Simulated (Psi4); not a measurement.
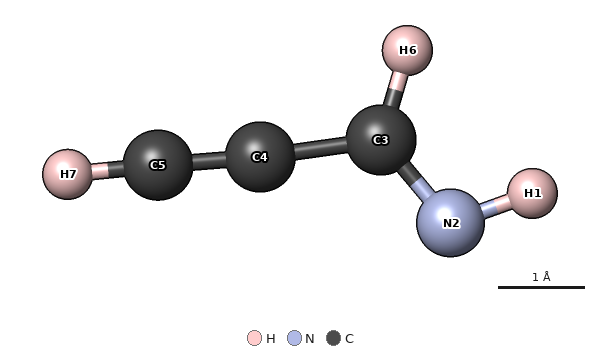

*The structure (ball-and-stick view, seen on its broad side; atoms are numbered from 1 in the order of the input).*

Bond lengths as drawn: C–C 1.20 to 1.43 Å, C–H 1.06 to 1.10 Å, C–N 1.27 Å and H–N 1.02 Å.

**Property calculation of C₃H₃N**

The run: property calculation of C₃H₃N (E-propargylimine). Method and program: TPSS/6-31G*, RKS (Psi4 1.11).

The geometry comes from this level: PBE0-D4/def2-TZVP.

The input (c3h3n.py)
```python
import psi4

psi4.set_memory('1600 MB')
psi4.set_num_threads(1)
psi4.set_output_file('output.dat', False)

molecule = psi4.geometry("""
0 1
H      0.841710    -2.014980     1.203370
N      0.102900    -1.529480     0.695820
C      0.496610    -0.371020     0.360310
C     -0.343680     0.528040    -0.365300
C     -0.996310     1.332180    -0.974190
H      1.491240     0.025700     0.594490
H     -1.592480     2.029580    -1.514510
symmetry c1
""")

options = {'basis': '6-31G*', 'puream': True, 'scf_type': 'direct', 'dft_radial_points': 99, 'dft_spherical_points': 590, 'ints_tolerance': 0.0001, 'maxiter': 60}
psi4.set_options(options)

E, wfn = psi4.energy("tpss", return_wfn=True)
psi4.oeprop(wfn, "DIPOLE", "QUADRUPOLE", "MULLIKEN_CHARGES", "LOWDIN_CHARGES", title="TPSS")
print(f'total energy {E:.8f} hartree = {E * 27.211386:.5f} eV')
```

Machine: 1 thread of Intel Xeon @ 2.70GHz, 189 GiB of memory available, shared host.

Command:
```bash
python c3h3n.py
```

Log
```
Psi4 1.11 release

   => Loading Basis Set <=

    Name: 6-31G*
    Role: ORBITAL
    Keyword: BASIS

         ---------------------------------------------------------
                                   SCF
                              RKS Reference
                        1 Threads,   1525 MiB Core
         ---------------------------------------------------------

  ==> Geometry <==

    Molecular point group: c1
    Full point group: C1

    Geometry (in Angstrom), charge = 0, multiplicity = 1:

       Center              X                  Y                   Z               Mass
    ------------   -----------------  -----------------  -----------------  -----------------
         H            0.991321461010    -1.948854514956     1.235824946673     1.007825032230
         N            0.252511461010    -1.463354514956     0.728274946673    14.003074004430
         C            0.646221461010    -0.304894514956     0.392764946673    12.000000000000
         C           -0.194068538990     0.594165485044    -0.332845053327    12.000000000000
         C           -0.846698538990     1.398305485044    -0.941735053327    12.000000000000
         H            1.640851461010     0.091825485044     0.626944946673     1.007825032230
         H           -1.442868538990     2.095705485044    -1.482055053327     1.007825032230

  Running in c1 symmetry.

  Rotational constants: A =      2.16237  B =      0.15990  C =      0.14889 [cm^-1]
  Rotational constants: A =  64826.35477  B =   4793.59958  C =   4463.54195 [MHz]
  Nuclear repulsion =   90.453680095321630

  Charge       = 0
  Multiplicity = 1
  Electrons    = 28
  Nalpha       = 14
  Nbeta        = 14

  ==> Algorithm <==

  SCF Algorithm Type is DIRECT.
  DIIS enabled.
  MOM disabled.
  Fractional occupation disabled.
  Guess Type is SAD.
  Energy threshold   = 1.00e-06
  Density threshold  = 1.00e-06
  Integral threshold = 1.00e-04

  ==> Primary Basis <==

  Basis Set: 6-31G*
    Blend: 6-31G*
    Number of shells: 30
    Number of basis functions: 62
    Number of Cartesian functions: 66
    Spherical Harmonics?: true
    Max angular momentum: 2

  ==> DFT Potential <==

   => LibXC <=

    Version 7.1.2

   => Composite Functional: TPSS <=

    TPSS Meta-GGA XC Functional

    Deriv               =              1
    GGA                 =           TRUE
    Meta                =           TRUE

    Exchange Hybrid     =          FALSE
    MP2 Hybrid          =          FALSE

   => Exchange Functionals <=

    1.0000   XC_MGGA_X_TPSS

   => Correlation Functionals <=

    1.0000   XC_MGGA_C_TPSS

   => LibXC Density Thresholds  <==

    XC_MGGA_C_TPSS:  1.00E-15
    XC_MGGA_X_TPSS:  1.00E-15

   => Molecular Quadrature <=

    Radial Scheme          =       TREUTLER
    Pruning Scheme         =           NONE
    Nuclear Scheme         =       TREUTLER

    Blocking Scheme        =         OCTREE
    BS radius alpha        =              1
    Pruning alpha          =              1
    Radial Points          =             99
    Spherical Points       =            590
    Total Points           =         385353
    Total Blocks           =           2815
    Max Points             =            256
    Max Functions          =             61
    Weights Tolerance      =       1.00E-15

   => Loading Basis Set <=

    Name: (6-31G* AUX)
    Role: JKFIT
    Keyword: DF_BASIS_SCF

  Starting with a DF guess...

  ==> Integral Setup <==

  DFHelper Memory: AOs need 0.010 GiB; user supplied 0.010 GiB.
  SCF_SUBTYPE=INCORE selected. In-core MEM_DF algorithm will be used.
  Using in-core AOs.

  ==> MemDFJK: Density-Fitted J/K Matrices <==

    J tasked:                   Yes
    K tasked:                    No
    wK tasked:                   No
    Memory [MiB]:                10
    Algorithm:                 Core
    Schwarz Cutoff:           1E-04
    Mask sparsity (%):      10.7180
    Fitting Condition:        1E-10

   => Auxiliary Basis Set <=

  Basis Set: (6-31G* AUX)
    Blend: CC-PVDZ-JKFIT
    Number of shells: 123
    Number of basis functions: 349
    Number of Cartesian functions: 399
    Spherical Harmonics?: true
    Max angular momentum: 3

  Cached 50.0% of DFT collocation blocks in 0.726 [GiB].

  Minimum eigenvalue in the overlap matrix is 4.5885083704E-04.
  Reciprocal condition number of the overlap matrix is 1.0366628280E-04.
    Using symmetric orthogonalization.

  ==> Pre-Iterations <==

  SCF Guess: Superposition of Atomic Densities via on-the-fly atomic UHF (no occupation information).

   -------------------------
    Irrep   Nso     Nmo
   -------------------------
     A         62      62
   -------------------------
    Total      62      62
   -------------------------

  ==> Iterations <==

                           Total Energy        Delta E     RMS |[F,P]|

   @DF-RKS iter SAD:  -170.26340896828810   -1.70263e+02   0.00000e+00
   @DF-RKS iter   1:  -170.50858807982539   -2.45179e-01   1.16906e-02 DIIS/ADIIS
   @DF-RKS iter   2:  -170.24444262179779    2.64145e-01   1.61737e-02 DIIS/ADIIS
   @DF-RKS iter   3:  -170.70577650669838   -4.61334e-01   6.27841e-03 DIIS/ADIIS
   @DF-RKS iter   4:  -170.78865002391893   -8.28735e-02   1.76046e-03 DIIS/ADIIS
   @DF-RKS iter   5:  -170.79102467244957   -2.37465e-03   1.49802e-03 DIIS/ADIIS
   @DF-RKS iter   6:  -170.79545426556825   -4.42959e-03   1.88047e-04 DIIS/ADIIS
   @DF-RKS iter   7:  -170.79551793775678   -6.36722e-05   5.04573e-05 DIIS
   @DF-RKS iter   8:  -170.79552334480636   -5.40705e-06   1.15435e-05 DIIS
   @DF-RKS iter   9:  -170.79552360804328   -2.63237e-07   1.09391e-06 DIIS
   @DF-RKS iter  10:  -170.79552361077560   -2.73232e-09   9.53932e-08 DIIS

  DF guess converged.

  ==> DirectJK: Integral-Direct J/K Matrices <==

    J tasked:                  Yes
    K tasked:                   No
    wK tasked:                  No
    Integrals threads:           1
    Screening Type:           CSAM
    Screening Cutoff:        1E-04
    Incremental Fock:           No

   @RKS iter  11:  -170.79593612725864   -1.70796e+02   1.37173e-03 DIIS/ADIIS
   @RKS iter  12:  -170.79767464635862   -1.73852e-03   1.56255e-04 DIIS/ADIIS
   @RKS iter  13:  -170.79768962069593   -1.49743e-05   7.82890e-05 DIIS
   @RKS iter  14:  -170.79766750255305    2.21181e-05   1.32982e-04 DIIS/ADIIS
   @RKS iter  15:  -170.79769990212787   -3.23996e-05   1.85952e-05 DIIS
   @RKS iter  16:  -170.79770053598139   -6.33854e-07   9.53264e-06 DIIS
   @RKS iter  17:  -170.79770067243956   -1.36458e-07   5.59907e-06 DIIS
   @RKS iter  18:  -170.79770073470422   -6.22647e-08   8.62096e-07 DIIS
  Energy and wave function converged.

  ==> Post-Iterations <==

   Electrons on quadrature grid:
      Ntotal   =   27.9999999006 ; deviation = -9.937e-08

    Orbital Energies [Eh]
    ---------------------

    Doubly Occupied:

       1A    -14.114242     2A    -10.061197     3A    -10.007387
       4A    -10.003269     5A     -0.853697     6A     -0.707672
       7A     -0.608462     8A     -0.492469     9A     -0.473235
      10A     -0.414714    11A     -0.330247    12A     -0.255049
      13A     -0.244182    14A     -0.233507

    Virtual:

      15A     -0.070297    16A      0.011443    17A      0.089899
      18A      0.093406    19A      0.104563    20A      0.140723
      21A      0.258843    22A      0.344814    23A      0.408642
      24A      0.467062    25A      0.493726    26A      0.522799
      27A      0.572338    28A      0.587564    29A      0.652716
      30A      0.692732    31A      0.694854    32A      0.733451
      33A      0.738781    34A      0.811257    35A      0.825154
      36A      0.869945    37A      0.905931    38A      0.929267
      39A      1.155736    40A      1.241092    41A      1.296409
      42A      1.313907    43A      1.400075    44A      1.500699
      45A      1.518591    46A      1.575186    47A      1.610074
      48A      1.659872    49A      1.790917    50A      1.890215
      51A      1.921394    52A      1.921843    53A      1.997881
      54A      2.177255    55A      2.271976    56A      2.387518
      57A      2.464211    58A      2.611075    59A      2.725821
      60A      2.732302    61A      2.978025    62A      3.425568

    Final Occupation by Irrep:
              A
    DOCC [    14 ]
    NA   [    14 ]
    NB   [    14 ]

  @RKS Final Energy:  -170.79770073470422

   => Energetics <=

    Nuclear Repulsion Energy =             90.4536800953216300
    One-Electron Energy =                -408.2431802220344821
    Two-Electron Energy =                 171.2669033556892373
    DFT Exchange-Correlation Energy =     -24.2751039636806247
    Empirical Dispersion Energy =           0.0000000000000000
    VV10 Nonlocal Energy =                  0.0000000000000000
    Total Energy =                       -170.7977007347042218

Computation Completed

Properties will be evaluated at   0.000000,   0.000000,   0.000000 [a0]

Properties computed using the SCF density matrix

 Multipole Moments:

 ------------------------------------------------------------------------------------
     Multipole            Electronic (a.u.)      Nuclear  (a.u.)        Total (a.u.)
 ------------------------------------------------------------------------------------

 L = 1.  Multiply by 2.5417464519 to convert [e a0] to [Debye]
 Dipole X            :         -0.5680372            1.1142031            0.5461660
 Dipole Y            :          0.2366913            0.2280022            0.4646935
 Dipole Z            :         -0.3317782            0.3547933            0.0230151
 Magnitude           :                                                    0.7174726

 ------------------------------------------------------------------------------------

	total time  =         44 seconds =       0.73 minutes

Properties will be evaluated at   0.000000,   0.000000,   0.000000 [a0]

Properties computed using the TPSS density matrix

 Multipole Moments:

 ------------------------------------------------------------------------------------
     Multipole            Electronic (a.u.)      Nuclear  (a.u.)        Total (a.u.)
 ------------------------------------------------------------------------------------

 L = 1.  Multiply by 2.5417464519 to convert [e a0] to [Debye]
 Dipole X            :         -0.5680372            1.1142031            0.5461660
 Dipole Y            :          0.2366913            0.2280022            0.4646935
 Dipole Z            :         -0.3317782            0.3547933            0.0230151
 Magnitude           :                                                    0.7174726

 L = 2.  Multiply by 1.3450342976 to convert [e a0^2] to [Debye ang]
 Quadrupole XX       :        -62.2604881           47.2676668          -14.9928214
 Quadrupole XY       :         55.0381701          -58.4561238           -3.4179537
 Quadrupole XZ       :        -41.5771219           44.1889270            2.6118051
 Quadrupole YY       :       -150.3279509          134.2570444          -16.0709065
 Quadrupole YZ       :         79.0071282          -81.1452943           -2.1381661
 Quadrupole ZZ       :        -68.4919204           52.6410363          -15.8508841
 Traceless XX        :         31.4329650          -30.7875824            0.6453826
 Traceless YY        :        -56.6344978           56.2017953           -0.4327025
 Traceless ZZ        :         25.2015328          -25.4142129           -0.2126801

 ------------------------------------------------------------------------------------
  Mulliken Charges: (a.u.)
   Center  Symbol    Alpha    Beta     Spin     Total
       1     H     0.34516  0.34516  0.00000  0.30968
       2     N     3.72615  3.72615  0.00000 -0.45230
       3     C     3.12017  3.12017  0.00000 -0.24034
       4     C     2.77794  2.77794  0.00000  0.44412
       5     C     3.22113  3.22113  0.00000 -0.44225
       6     H     0.42205  0.42205  0.00000  0.15589
       7     H     0.38740  0.38740  0.00000  0.22519

   Total alpha = 14.00000, Total beta = 14.00000, Total charge =  0.00000

  Lowdin Charges: (a.u.)
   Center  Symbol    Alpha    Beta     Spin     Total
       1     H     0.38630  0.38630  0.00000  0.22739
       2     N     3.63314  3.63314  0.00000 -0.26627
       3     C     3.03819  3.03819  0.00000 -0.07637
       4     C     3.01175  3.01175  0.00000 -0.02351
       5     C     3.07673  3.07673  0.00000 -0.15345
       6     H     0.44015  0.44015  0.00000  0.11969
       7     H     0.41374  0.41374  0.00000  0.17252

  Total alpha = 14.00000, Total beta = 14.00000, Total charge =  0.00000
```

Standard output
```
total energy -170.79770073 hartree = -4647.64216 eV
```

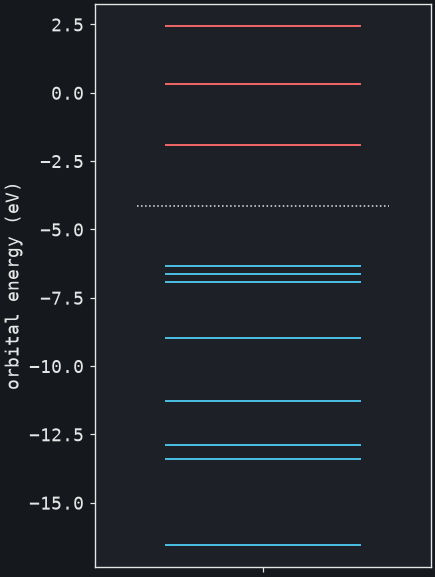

*Orbital energies near the frontier; the dotted line parts filled from empty levels, and levels within 0.02 eV of each other stand side by side.*

Highest filled −6.35 eV, lowest empty −1.91 eV, 4.44 eV apart.

Key numbers

| quantity | value |
| --- | --- |
| outcome | converged |
| total energy | −170.797701 hartree |
| basis functions | 62 |
| HOMO | −6.35 eV |
| LUMO | −1.91 eV |
| dipole moment | 1.82 D |
| wall time | 46 s |
| peak memory | 0.98 GiB |

These settings are looser than, or depart from, a standard set-up, so the numbers are not reference values for this system.
